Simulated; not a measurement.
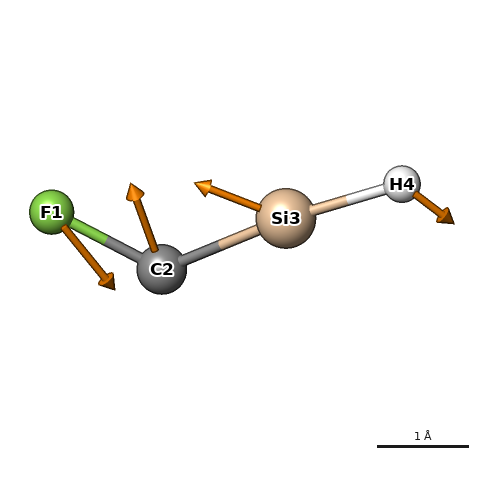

Arrows show the forces on the atoms, 0.5 Å of arrow for 1 eV/Å; forces under a tenth of the largest aren't drawn. Level of theory: r2SCAN-D4/def2-TZVPP.

Along which bond is the force strongest?

Answer. F1–C2, now 1.386 Å: the forces pull its atoms together, so a first step downhill shortens it.

List the force components in the frame of the picture (x right, y up, z towards the viewer), in eV/Å.

```
atom     Fx     Fy     Fz
  F1   1.15  −1.42  −0.73
  C2  −0.55   1.52   0.89
 Si3  −1.49   0.58   0.20
  H4   0.89  −0.68  −0.37
```

The r2SCAN-D4/def2-TZVPP run behind this (4 atoms in its input) needed 1.4 s of wall time on 4 threads (processor not recorded). The program was a development build.
